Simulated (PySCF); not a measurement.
CuCl: single-point calculation

CuCl, SMILES [Cl][Cu], computed with RI-MP2/def2-QZVPP, RHF (PySCF 2.14.0).

The geometry was optimised with PBE0-D4/def2-TZVP.

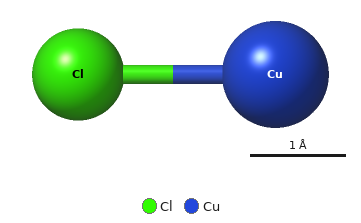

**Figure 1.** The structure (ball-and-stick view, seen on its broad side). Sticks mark near contacts.

## Input (calc.py)
```python
from pyscf import gto, mp

system = gto.Mole()
system.atom = [
    ('Cl', (0.841705, -0.386439, 0.473249)),
    ('Cu', (-0.890328, 0.315360, -0.431012)),
]
system.basis = 'def2-qzvpp'
system.verbose = 3
system.max_memory = 1860
system.build()

mf = system.RHF()
mf = mf.density_fit(auxbasis='def2-universal-jkfit')
mf.conv_tol = 1e-10
mf.kernel()
if not mf.converged:
    mf = mf.newton().run(mf.mo_coeff, mf.mo_occ)

pt = mp.MP2(mf, frozen=10).density_fit().run()
etot = pt.e_tot
print('E = %.10f Eh' % etot)
```

Command:
```bash
OMP_NUM_THREADS=1 python calc.py
```

## The program's output
```
converged SCF energy = -2098.54789926762
E(DFRMP2) = -2099.63099743141  E_corr = -1.08309816378671
E(SCS-DFRMP2) = -2099.54374994592  E_corr = -0.995850678299811
E = -2099.6309974314 Eh
```

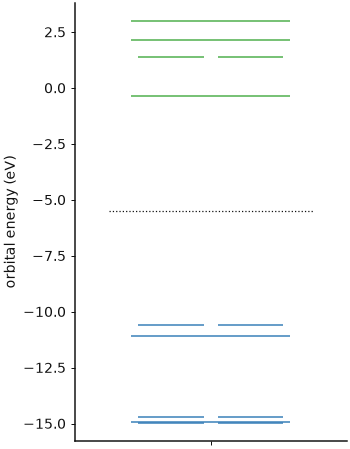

**Figure 2.** Orbital energies near the frontier (SCF reference); the dotted line parts filled from empty levels, and levels within 0.02 eV of each other stand side by side. Highest filled −10.59 eV, lowest empty −0.38 eV, 10.21 eV apart.

## Results in brief

| quantity | value |
| --- | --- |
| outcome | converged |
| total energy | −2099.630997 hartree |
| SCF energy | −2098.547899 hartree |
| correlation energy | −1.083098 hartree |
| basis functions | 170 |
| HOMO of the SCF reference | −10.59 eV |
| LUMO of the SCF reference | −0.38 eV |
| hardware | 1 thread of Arm Neoverse V1, 24 GiB of memory available, shared host |
| wall time | 3.9 s |
| peak memory | 0.27 GiB |
